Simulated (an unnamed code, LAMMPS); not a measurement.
## InP with crystalline order left by the classical run (64 atoms): a reference run and its variants

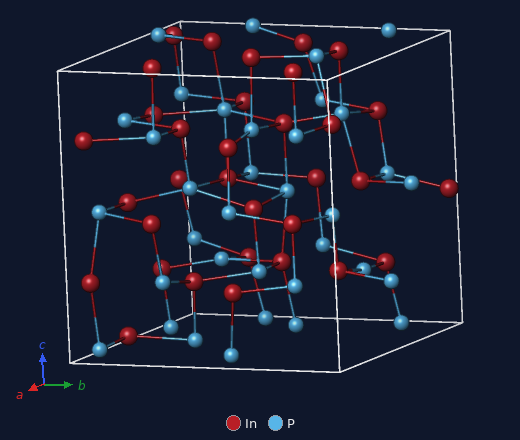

The cell (indium red, phosphorus blue). Bonds to atoms that aren't drawn are left out. Some periodic images of atoms are drawn too.

Density of this cell: 4.58 g/cm³. The cell holds 64 atoms: 32 In and 32 P. Cell: a = 11.917 Å, b = 11.917 Å, c = 11.917 Å, α = 90.0°, β = 90.0°, γ = 90.0°. 64 atoms (32 In, 32 P) placed at random at 4.58 g/cm³, melted at 2500 K for 10 ps at fixed volume with the Vashishta potential (Branicio, Rino, Gan and Tsuzuki, J. Phys.: Condens. Matter 21, 095002 (2009)). Quenched from 2500 K to 500 K at 100 K/ps and fixed volume, annealed at 700 K for 20 ps, held 5 ps.

Geometry: as built.

Reference run: Kohn-Sham DFT, PBE, PAW (set soft_2), plane waves (unnamed code), cutoff 750 eV, Γ point, fermi-dirac smearing of 0.025 eV.

| Property | Result |
| --- | --- |
| r.m.s. force component | 0.4869 eV/Å |
| spacing of highest filled and lowest empty level | 0.0277 eV |
| SCF cycles | 10 |
| time | 28 s on 4 threads of Arm Neoverse V2, shared host |

Variants, in no order:
A. support functions medium, spacing 0.343 Å
B. support functions medium, spacing 0.297 Å
C. support functions medium
D. support functions medium, spacing 0.411 Å

Q: Order the variants from the smallest to the largest r.m.s. change of the forces.

C, B, A, D.

| variant | Δ force, r.m.s. (meV/Å) | share of r.m.s. force (%) | time over the reference's |
| --- | --- | --- | --- |
| C. support functions medium | 0.365 | 0.0751 | 3.3 |
| B. support functions medium, spacing 0.297 Å | 1.89 | 0.389 | 2.8 |
| A. support functions medium, spacing 0.343 Å | 19.6 | 4.02 | 2.0 |
| D. support functions medium, spacing 0.411 Å | 678 | 139 | 1.8 |

[Hosts, paths, dates, database ids (printed as entryN), source tags and the programs' standing remarks are cut or masked in the printed files.]
